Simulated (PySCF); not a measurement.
System: C₃H₁₆Si₄ (SMILES C[SiH2][C@H]([SiH3])[SiH2]C[SiH3]).

Input

```
{"job": {"kind": "nmr", "xc": "PBE0", "basis": "pcSseg-1"}, "charge": 0, "multiplicity": 1}
C      2.561563    -0.404579    -1.202986
Si     1.309439     0.947483    -0.759423
C      0.319337     0.463712     0.795721
Si     1.398106     0.369265     2.357822
Si    -0.731003    -1.107983     0.583653
C     -1.926332    -0.943585    -0.884369
Si    -3.071784     0.566369    -0.834843
H      3.126192    -0.139597    -2.091595
H      2.069653    -1.353343    -1.395904
H      3.272181    -0.559635    -0.396865
H      0.409442     1.164690    -1.904847
H      2.023662     2.213028    -0.516803
H     -0.387492     1.282254     0.961320
H      2.177599     1.602215     2.515197
H      2.319949    -0.767215     2.281272
H      0.553269     0.202491     3.544719
H     -1.522692    -1.351260     1.801027
H      0.133267    -2.282773     0.377897
H     -1.356561    -0.923804    -1.813124
H     -2.536964    -1.845466    -0.925378
H     -4.057097     0.477015    -1.919077
H     -3.786053     0.615534     0.444044
H     -2.302433     1.802170    -1.007379
```

Launched as:

```sh
OMP_NUM_THREADS=1 python probes_run.py task.json out
```

Geometry: GFN2-xTB.

Computed with PBE0/pcSseg-1, SCF density, gas phase, non-relativistic in PySCF.

Q: Predict the electron density and electron localisation function between the atoms.

A: C–Si (1.90 Å): ρ at the midpoint is about 0.87 e/Å³; the ELF peaks at about 0.95 between the atoms: a covalent bond.
C–H (1.09 Å): ρ is about 1.9 e/Å³ halfway; the ELF climbs to about 1 towards the hydrogen, as it does in any bond to H; an ordinary covalent bond to hydrogen.
Si–H (1.47 Å): the density is about 0.8 e/Å³ at the midpoint; the ELF climbs to about 1 towards the hydrogen.

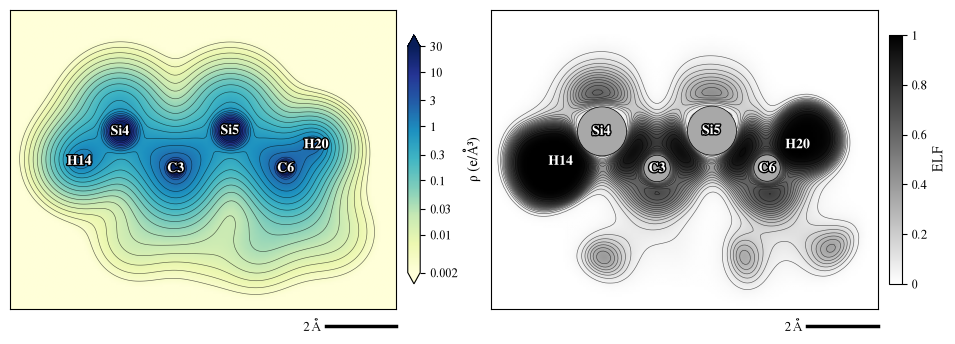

Computed electron density and electron localisation function on the plane of atoms C3, Si5 and C6, in this order. Grey discs cover the atomic cores in the ELF map. 

Timing: the PBE0/pcSseg-1 NMR shielding run behind this (23 atoms in its input) took 1.9 min (wall time) on one thread of Arm Neoverse N1, with a peak memory of 1 GiB. The host was shared with other jobs.
